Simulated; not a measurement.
Molecular dynamics of C$_{3}$H$_{6}$Cl$_{2}$Si (part 2 of 3)

The same run, continued: C$_{3}$H$_{6}$Cl$_{2}$Si, SMILES C[Si]1(Cl)CC1Cl; RKS PBE/STO-3G. One setting was made poor on purpose. It belongs to a series of runs on one base structure; here: dynamics from the start.

Geometry of the input (Å):
```
C  -0.8827  -0.8895  1.4217
Si 0.5160  -0.1010  0.4555
Cl 2.3341  -0.0179  1.5149
C  0.5846  -0.1785  -1.3952
C  0.2235  1.2407  -0.7984
Cl -1.4436  1.9244  -1.1626
H  -0.7259  -1.9756  1.5399
H  -1.8308  -0.7251  0.8793
H  -0.9712  -0.4379  2.4247
H  1.5272  -0.2184  -1.9638
H  -0.2379  -0.7031  -1.9083
H  0.9835  2.0265  -0.9735
```

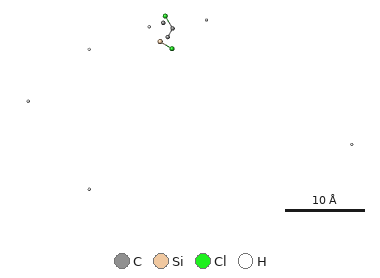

The geometry at step 14 of the log (ball-and-stick view, seen on its broad side).

### Trajectory as extended XYZ, continued
```
12
Properties=species:S:1:pos:R:3:forces:R:3 step=4 time_fs=12.0 energy=-35703.21755 temperature=10125.6
C    -0.8407   -0.9230    1.4694   -5.7783  28.1327  -3.6722
Si    0.4897   -0.0827    0.4260    0.5001  -0.8163   0.2096
Cl    2.3229   -0.0299    1.5308   -0.5105   0.0504  -0.3855
C     0.6221   -0.1656   -1.4413  -31.8174  -1.8129  17.3910
C     0.2148    1.2384   -0.8133    0.0872  -0.1050   0.0679
Cl   -1.4360    1.9175   -1.1609   -0.2352   0.1977  -0.1644
H    -0.6723   -1.7051    1.5684    5.1594 -27.2819   3.0709
H    -1.8566   -0.6440    1.1056    0.5974  -0.8014  -0.2369
H    -0.8059   -0.4285    2.4378    0.2508   0.1336   0.6111
H     1.2896   -0.1281   -1.8220   30.8556   1.4554 -17.4362
H    -0.1961   -0.6975   -2.0129    0.8772   0.5649   0.7832
H     1.0043    1.9995   -0.9188    0.0135   0.2829  -0.2386
12
Properties=species:S:1:pos:R:3:forces:R:3 step=5 time_fs=15.0 energy=-35691.67199 temperature=58349.8
C    -0.8745   -0.7563    1.4642    6.6843  -0.7711  -0.0788
Si    0.4877   -0.0847    0.4228    0.3081  -2.0826   2.5950
Cl    2.3173   -0.0326    1.5329   -0.3670   0.0209  -0.4217
C     0.4199   -0.1787   -1.3611   17.9772  15.7785  18.2163
C     0.2174    1.2436   -0.8159   -2.3834  -2.8423  -1.9157
Cl   -1.4349    1.9172   -1.1612   -0.8692   0.7737  -0.1989
H    -0.1458   -3.6998    1.7780   -0.3033   1.1193  -0.1282
H    -1.7941   -0.6057    1.1628   -6.4248   0.4333  -2.7592
H    -0.8137   -0.4235    2.4550    0.5927  -0.0785   2.8131
H     3.6427   -0.0229   -3.0568   -0.3272  -0.0325   0.1698
H    -0.0545   -0.5863   -1.8648  -17.0366 -14.2406 -18.1334
H     0.9229    2.0063   -0.9495    2.1493   1.9218  -0.1584
12
Properties=species:S:1:pos:R:3:forces:R:3 step=6 time_fs=18.0 energy=-35684.91820 temperature=74878.0
C    -0.8599   -0.5952    1.4584   -5.1069   1.2904   2.8252
Si    0.4866   -0.0932    0.4275    0.9140  -2.5885  11.1157
Cl    2.3109   -0.0353    1.5340   -0.0528   0.0265  -0.0764
C     0.3477   -0.0778   -1.1491    0.3758  -2.3226  -9.7366
C     0.2027    1.2282   -0.8325    2.4076   5.6418  -2.9534
Cl   -1.4360    1.9188   -1.1620   -1.9614   1.4860  -0.2499
H     0.3546   -5.5981    1.9765   -0.0017   0.0081  -0.0012
H    -2.2850   -0.5300    0.9824    5.7540  -0.2332   1.8037
H    -0.7705   -0.4253    2.7146   -0.4146  -0.9482  -4.0023
H     5.9675    0.0795   -4.2770   -0.0001  -0.0001   0.0000
H    -1.3805   -1.7019   -3.2788    0.2603   0.2740   0.3795
H     1.0267    2.1787   -0.9938   -2.1742  -2.6344   0.8957
12
Properties=species:S:1:pos:R:3:forces:R:3 step=7 time_fs=21.0 energy=-35684.22783 temperature=73990.9
C    -0.8823   -0.4248    1.4731   -5.7147  -0.4198   1.6293
Si    0.4884   -0.1096    0.4666    2.1961  -3.4436  13.9215
Cl    2.3043   -0.0380    1.5348    0.3380  -0.0110   0.3096
C     0.2782    0.0064   -1.0076    0.3825  -5.8751 -13.7080
C     0.2055    1.2536   -0.8704    0.7075   8.0983  -2.4006
Cl   -1.4419    1.9241   -1.1634   -2.6035   2.0837  -0.4150
H     0.8549   -7.4956    2.1749    0.0000  -0.0001   0.0000
H    -2.2803   -0.4744    0.9574    5.7967   0.2417   2.0803
H    -0.7631   -0.5087    2.6294   -0.6233  -0.0588  -1.8986
H     8.2924    0.1820   -5.4972    0.0000   0.0000   0.0000
H    -2.6841   -2.7940   -4.6601    0.0014   0.0018   0.0019
H     0.9432    2.1242   -0.9610   -0.4809  -0.6172   0.4795
12
Properties=species:S:1:pos:R:3:forces:R:3 step=8 time_fs=24.0 energy=-35684.50754 temperature=75072.1
C    -0.9460   -0.2574    1.4995    9.0878   3.9260  -1.8803
Si    0.4969   -0.1368    0.5488    0.5085  -2.5728   9.3000
Cl    2.2986   -0.0407    1.5365    1.1508  -0.2131   0.6766
C     0.2115    0.0480   -0.9652    1.0767  -2.4388  -9.2228
C     0.2133    1.3376   -0.9256   -9.2544  -7.0615  -2.1688
Cl   -1.4541    1.9345   -1.1658   -2.5626   2.3046  -0.7228
H     1.3552   -9.3932    2.3733    0.0000   0.0000   0.0000
H    -1.7762   -0.3980    1.1116   -9.7629  -1.1509  -4.7084
H    -0.8093   -0.5972    2.3806    0.7397  -2.9494   7.9847
H    10.6172    0.2844   -6.7174    0.0000   0.0000   0.0000
H    -3.9876   -3.8858   -6.0412    0.0000   0.0001   0.0000
H     0.8183    2.0165   -0.8868    9.0164  10.1559   0.7417
12
Properties=species:S:1:pos:R:3:forces:R:3 step=9 time_fs=27.0 energy=-35681.29134 temperature=78388.6
C    -0.9439   -0.0616    1.5123   -5.5227  -4.8088   4.4591
Si    0.5070   -0.1718    0.6597   -0.1845  -1.7023   0.6910
Cl    2.2957   -0.0439    1.5398    2.3056   0.0554   1.0903
C     0.1525    0.0721   -0.9895    2.7659  -2.1059  -2.6808
C     0.1543    1.3704   -0.9966    2.4901   3.4044  -0.3649
Cl   -1.4726    1.9505   -1.1700   -3.0967   2.9624  -0.6740
H     1.8554  -11.2908    2.5717    0.0000   0.0000   0.0000
H    -2.1131   -0.4208    0.8601    4.4985   1.4765   2.5501
H    -0.7918   -0.9398    2.8197   -0.8581   3.3159  -4.5973
H    12.9420    0.3869   -7.9375    0.0000   0.0000   0.0000
H    -5.2911   -4.9777   -7.4224    0.0000   0.0000   0.0000
H     1.4701    2.7837   -0.7488   -2.3982  -2.5976  -0.4736
12
Properties=species:S:1:pos:R:3:forces:R:3 step=10 time_fs=30.0 energy=-35679.29007 temperature=76615.9
C    -0.9819    0.0994    1.5574   -4.2173  -5.1928   3.0591
Si    0.5166   -0.2122    0.7727   -3.5824  -1.3270  -2.4821
Cl    2.2984   -0.0469    1.5458    3.7489   0.4666   1.4585
C     0.1136    0.0809   -1.0331    3.5383   1.1196   0.0710
C     0.1132    1.4280   -1.0701    1.5607  -2.9782  -0.3531
Cl   -1.4988    1.9738   -1.1759   -3.7091   3.3332  -0.4019
H     2.3557  -13.1884    2.7701    0.0000   0.0000   0.0000
H    -2.0625   -0.3163    0.8284    3.9510   1.4829   2.6773
H    -0.8482   -0.9967    2.8628   -0.7067   3.7192  -3.8814
H    15.2669    0.4893   -9.1577    0.0000   0.0000   0.0000
H    -6.5946   -6.0695   -8.8035    0.0000   0.0000   0.0000
H     1.9153    3.3271   -0.6515   -0.5834  -0.6235  -0.1475
12
Properties=species:S:1:pos:R:3:forces:R:3 step=11 time_fs=33.0 energy=-35680.27069 temperature=77520.7
C    -1.0503    0.2228    1.6245   11.1068  -1.0125  11.7757
Si    0.5151   -0.2566    0.8781   -6.0813   0.4011  -3.9057
Cl    2.3104   -0.0488    1.5553    4.4372   0.5645   1.5995
C     0.1002    0.0978   -1.0763    3.4837   2.2699   1.7377
C     0.0835    1.4639   -1.1462    1.1909  -5.2074  -0.1342
Cl   -1.5340    2.0052   -1.1827   -3.4873   3.1466  -0.2886
H     2.8560  -15.0859    2.9686    0.0000   0.0000   0.0000
H    -1.6715   -0.0841    1.0273   -9.4833  -3.9398  -8.3248
H    -0.9655   -0.7333    2.5715   -1.0836   3.8671  -2.4356
H    17.5917    0.5917  -10.3779    0.0000   0.0000   0.0000
H    -7.8982   -7.1614  -10.1847    0.0000   0.0000   0.0000
H     2.3103    3.8168   -0.5670   -0.0830  -0.0895  -0.0240
12
Properties=species:S:1:pos:R:3:forces:R:3 step=12 time_fs=36.0 energy=-35661.31788 temperature=165924.7
C    -1.0384    0.3390    1.7769   26.3110  88.1754 -63.7637
Si    0.4947   -0.2998    0.9714   -5.9978   1.3003  -4.3315
Cl    2.3332   -0.0494    1.5688    3.8917   0.5527   1.2185
C     0.1120    0.1311   -1.1068    2.9578   0.6463   2.9739
C     0.0623    1.4623   -1.2233   -0.0480  -3.3574   0.1184
Cl   -1.5777    2.0444   -1.1903   -1.9616   2.4177  -0.4001
H     3.3562  -16.9835    3.1670    0.0000   0.0000   0.0000
H    -2.0975   -0.1913    0.5090    3.3166   2.0348   3.7672
H    -1.1761   -0.1367    2.0703  -28.4629 -91.7622  60.4194
H    19.9165    0.6942  -11.5980    0.0000   0.0000   0.0000
H    -9.2017   -8.2532  -11.5658    0.0000   0.0000   0.0000
H     2.6981    4.2987   -0.4845   -0.0069  -0.0076  -0.0021
12
Properties=species:S:1:pos:R:3:forces:R:3 step=13 time_fs=39.0 energy=-35670.22655 temperature=482455.5
C    -0.8362    1.0926    1.4682   -1.3560  -3.1728  -1.8243
Si    0.4559   -0.3390    1.0513   -4.1595   1.1277  -3.4532
Cl    2.3655   -0.0486    1.5852    2.8131   0.4151   0.5893
C     0.1452    0.1691   -1.1159    2.3494  -2.3943   3.5459
C     0.0408    1.4363   -1.2996   -1.5084   0.3749  -0.0332
Cl   -1.6262    2.0895   -1.1988   -0.4558   1.8419  -0.8178
H     3.8565  -18.8811    3.3654    0.0000   0.0000   0.0000
H    -2.2378   -0.1232    0.3153    2.3209   1.8094   1.9961
H    -3.8388   -7.4452    6.7742    0.0000   0.0000   0.0000
H    22.2414    0.7966  -12.8182    0.0000   0.0000   0.0000
H   -10.5052   -9.3451  -12.9469    0.0000   0.0000   0.0000
H     3.0853    4.7801   -0.4022   -0.0037  -0.0019  -0.0027
12
Properties=species:S:1:pos:R:3:forces:R:3 step=14 time_fs=42.0 energy=-35668.31927 temperature=481131.5
C    -0.6439    1.8233    1.1463   -0.7367  -3.9762  -1.2977
Si    0.4041   -0.3747    1.1205   -2.2466   1.8021  -2.5484
Cl    2.4047   -0.0467    1.6031    1.2150   0.3661   0.0661
C     0.1954    0.1898   -1.0994    1.8429  -2.7277   3.2960
C     0.0084    1.4131   -1.3760   -2.0420   1.6942   0.0315
Cl   -1.6759    2.1391   -1.2093    0.4917   1.2828  -0.8229
H     4.3568  -20.7787    3.5638    0.0000   0.0000   0.0000
H    -2.1782    0.1007    0.2935    1.4754   1.5582   1.2758
H    -6.5014  -14.7537   11.4780    0.0000   0.0000   0.0000
H    24.5662    0.8990  -14.0384    0.0000   0.0000   0.0000
H   -11.8087  -10.4369  -14.3281    0.0000   0.0000   0.0000
H     3.4722    5.2612   -0.3201    0.0004   0.0005  -0.0004
12
Properties=species:S:1:pos:R:3:forces:R:3 step=15 time_fs=45.0 energy=-35667.20068 temperature=480207.9
C    -0.4569    2.5253    0.8150   -1.0992  -2.5405  -0.9127
Si    0.3454   -0.4048    1.1819   -0.1558   1.1006  -2.7153
Cl    2.4469   -0.0440    1.6211   -0.7098   0.2202  -0.2130
C     0.2589    0.1907   -1.0590    0.4240   0.7162   2.0884
C    -0.0388    1.4021   -1.4523   -0.9754  -1.2225   1.0653
Cl   -1.7244    2.1918   -1.2218    1.0853   0.6999  -0.5037
H     4.8570  -22.6762    3.7622    0.0000   0.0000   0.0000
H    -1.9914    0.4589    0.3816    1.4330   1.0270   1.1902
H    -9.1641  -22.0621   16.1819    0.0000   0.0000   0.0000
H    26.8910    1.0015  -15.2586    0.0000   0.0000   0.0000
H   -13.1122  -11.5287  -15.7092    0.0000   0.0000   0.0000
H     3.8591    5.7424   -0.2381   -0.0021  -0.0009   0.0007
12
Properties=species:S:1:pos:R:3:forces:R:3 step=16 time_fs=48.0 energy=-35666.57904 temperature=479681.2
C    -0.2779    3.2088    0.4772   -1.1444  -1.9400  -0.6725
Si    0.2863   -0.4315    1.2348    0.8346   1.4831  -3.1249
Cl    2.4873   -0.0407    1.6387   -1.9095   0.0099  -0.2133
C     0.3255    0.1969   -1.0035   -1.6807   3.5213   0.7892
C    -0.0930    1.3823   -1.5208    0.3147  -3.6019   2.5391
Cl   -1.7702    2.2462   -1.2356    1.6140   0.3325  -0.6830
H     5.3573  -24.5738    3.9606    0.0000   0.0000   0.0000
H    -1.6812    0.9056    0.5723    1.9746   0.1966   1.3646
H   -11.8267  -29.3706   20.8857    0.0000   0.0000   0.0000
H    29.2159    1.1039  -16.4787    0.0000   0.0000   0.0000
H   -14.4157  -12.6206  -17.0904    0.0000   0.0000   0.0000
H     4.2459    6.2236   -0.1560   -0.0032  -0.0014   0.0006
12
Properties=species:S:1:pos:R:3:forces:R:3 step=17 time_fs=51.0 energy=-35666.18168 temperature=479342.7
C    -0.1071    3.8784    0.1345   -1.0479  -1.5807  -0.2389
Si    0.2297   -0.4536    1.2781    1.6178   2.7845  -3.0762
Cl    2.5231   -0.0374    1.6557   -2.5750  -0.2265  -0.1626
C     0.3799    0.2285   -0.9423   -3.0066   4.1017  -0.2830
C    -0.1449    1.3364   -1.5710    0.4465  -3.9803   3.5270
Cl   -1.8120    2.3015   -1.2510    2.5308  -0.1977  -0.6746
H     5.8576  -26.4714    4.1590    0.0000   0.0000   0.0000
H    -1.2009    1.3692    0.8805    2.0366  -0.9000   0.9083
H   -14.4894  -36.6791   25.5895    0.0000   0.0000   0.0000
H    31.5407    1.2063  -17.6989    0.0000   0.0000   0.0000
H   -15.7192  -13.7124  -18.4715    0.0000   0.0000   0.0000
H     4.6323    6.7046   -0.0739   -0.0022  -0.0009   0.0001
12
Properties=species:S:1:pos:R:3:forces:R:3 step=18 time_fs=54.0 energy=-35665.66973 temperature=478925.8
C     0.0561    4.5365   -0.2100   -0.5060  -0.9039   0.0946
Si    0.1781   -0.4671    1.3119    2.8279   4.0498  -2.6859
Cl    2.5526   -0.0347    1.6723   -2.8914  -0.5176  -0.1484
C     0.4126    0.2897   -0.8831   -3.0735   2.8202  -0.1362
C    -0.1937    1.2618   -1.5957   -0.5578  -2.2070   3.6796
Cl   -1.8477    2.3563   -1.2681    3.1428  -1.1047  -0.8631
H     6.3579  -28.3690    4.3574    0.0000   0.0000   0.0000
H    -0.5451    1.7553    1.2670    1.0596  -2.1358   0.0594
H   -17.1520  -43.9876   30.2934    0.0000   0.0000   0.0000
H    33.8656    1.3088  -18.9191    0.0000   0.0000   0.0000
H   -17.0227  -14.8043  -19.8526    0.0000   0.0000   0.0000
H     5.0186    7.1855    0.0082   -0.0018  -0.0010  -0.0001
12
Properties=species:S:1:pos:R:3:forces:R:3 step=19 time_fs=57.0 energy=-35664.77576 temperature=478278.1
C     0.2157    5.1881   -0.5537   -0.1306  -0.3101   0.0564
Si    0.1353   -0.4681    1.3374    3.9981   4.3025  -2.5168
Cl    2.5750   -0.0332    1.6885   -2.8043  -0.7063  -0.1299
C     0.4231    0.3713   -0.8250   -1.9647   0.3177   1.4543
C    -0.2464    1.1712   -1.5938   -2.0962   0.6788   2.5437
Cl   -1.8756    2.4083   -1.2874    3.2115  -1.8638  -1.0195
H     6.8581  -30.2665    4.5559    0.0000   0.0000   0.0000
H     0.2019    1.9573    1.6585   -0.2123  -2.4180  -0.3878
H   -19.8147  -51.2961   34.9972    0.0000   0.0000   0.0000
H    36.1904    1.4112  -20.1393    0.0000   0.0000   0.0000
H   -18.3262  -15.8961  -21.2338    0.0000   0.0000   0.0000
H     5.4047    7.6663    0.0904   -0.0014  -0.0008  -0.0002
12
Properties=species:S:1:pos:R:3:forces:R:3 step=20 time_fs=60.0 energy=-35664.01049 temperature=477727.0
C     0.3742    5.8375   -0.8971   -0.0224  -0.0647   0.0039
Si    0.1048   -0.4558    1.3551    4.2546   3.5654  -2.8086
Cl    2.5905   -0.0335    1.7045   -2.5422  -0.5007  -0.0415
C     0.4194    0.4553   -0.7563   -1.0496  -1.3509   2.9547
C    -0.3143    1.0855   -1.5735   -3.1164   2.4726   1.4112
Cl   -1.8957    2.4558   -1.3091    3.0789  -2.3562  -1.0354
H     7.3584  -32.1641    4.7543    0.0000   0.0000   0.0000
H     0.9307    1.9511    2.0167   -0.6015  -1.7652  -0.4840
H   -22.4773  -58.6046   39.7011    0.0000   0.0000   0.0000
H    38.5152    1.5136  -21.3594    0.0000   0.0000   0.0000
H   -19.6297  -16.9880  -22.6149    0.0000   0.0000   0.0000
H     5.7907    8.1471    0.1725   -0.0014  -0.0003  -0.0003
12
Properties=species:S:1:pos:R:3:forces:R:3 step=21 time_fs=63.0 energy=-35663.93712 temperature=477691.2
C     0.5327    6.4864   -1.2404   -0.0071  -0.0174  -0.0037
Si    0.0875   -0.4325    1.3641    3.3087   2.6651  -3.4563
Cl    2.5998   -0.0350    1.7203   -2.0754   0.4735   0.3725
C     0.4081    0.5294   -0.6662   -1.9721  -1.1835   2.5016
C    -0.4047    1.0176   -1.5430   -1.8863   2.0727   2.0714
Cl   -1.9082    2.4976   -1.3333    2.6981  -2.4338  -0.8452
H     7.8587  -34.0617    4.9527    0.0000   0.0000   0.0000
H     1.6076    1.7928    2.3332   -0.0641  -1.5764  -0.6399
H   -25.1400  -65.9131   44.4049    0.0000   0.0000   0.0000
H    40.8401    1.6161  -22.5796    0.0000   0.0000   0.0000
H   -20.9332  -18.0798  -23.9961    0.0000   0.0000   0.0000
H     6.1766    8.6279    0.2546   -0.0018  -0.0003  -0.0003
12
Properties=species:S:1:pos:R:3:forces:R:3 step=22 time_fs=66.0 energy=-35664.88224 temperature=478415.0
C     0.6911    7.1351   -1.5838   -0.0044  -0.0078  -0.0039
Si    0.0804   -0.4009    1.3624    2.0624   1.9080  -4.3214
Cl    2.6040   -0.0353    1.7370   -1.8773   2.2134   1.4329
C     0.3825    0.5951   -0.5581   -3.5465  -0.9502   1.2869
C    -0.5088    0.9648   -1.4975    0.2959   1.2726   3.3577
Cl   -1.9142    2.5333   -1.3596    2.1833  -2.2513  -0.5384
H     8.3589  -35.9592    5.1511    0.0000   0.0000   0.0000
H     2.2790    1.4987    2.5945    0.8888  -2.1839  -1.2137
H   -27.8026  -73.2215   49.1088    0.0000   0.0000   0.0000
H    43.1649    1.7185  -23.7998    0.0000   0.0000   0.0000
H   -22.2367  -19.1717  -25.3772    0.0000   0.0000   0.0000
H     6.5624    9.1086    0.3367   -0.0022  -0.0011   0.0000
12
Properties=species:S:1:pos:R:3:forces:R:3 step=23 time_fs=69.0 energy=-35666.21181 temperature=479369.2
C     0.8494    7.7838   -1.9271   -0.0032  -0.0043  -0.0027
Si    0.0796   -0.3635    1.3474    0.8051   2.2815  -4.2086
Cl    2.6036   -0.0302    1.7573    0.8190   1.6579   1.7599
C     0.3313    0.6538   -0.4407   -4.2108  -1.1667   0.5979
C    -0.6108    0.9212   -1.4277    1.5782   1.1259   3.7774
Cl   -1.9148    2.5636   -1.3873    1.7994  -2.1300  -0.2352
H     8.8592  -37.8568    5.3495    0.0000   0.0001   0.0000
H     3.0270    1.0165    2.7513   -0.7854  -1.7625  -1.6890
H   -30.4653  -80.5300   53.8126    0.0000   0.0000   0.0000
H    45.4897    1.8209  -25.0199    0.0000   0.0000   0.0000
H   -23.5402  -20.2635  -26.7583    0.0000   0.0000   0.0000
H     6.9479    9.5892    0.4188   -0.0022  -0.0018   0.0002
```

Cost: the PBE/STO-3G dynamics run behind this (12 atoms in its input) took 6 min of wall time on one thread of Arm Neoverse V1, with a peak memory of 0.1 GiB. The command was `dft run input.yaml --threads 1 --pin off --max-ram 2048MiB --backend cpu --events-out ev --progress --plain --runs-dir out`. The host was shared, so the time is rough. The program was a development build.
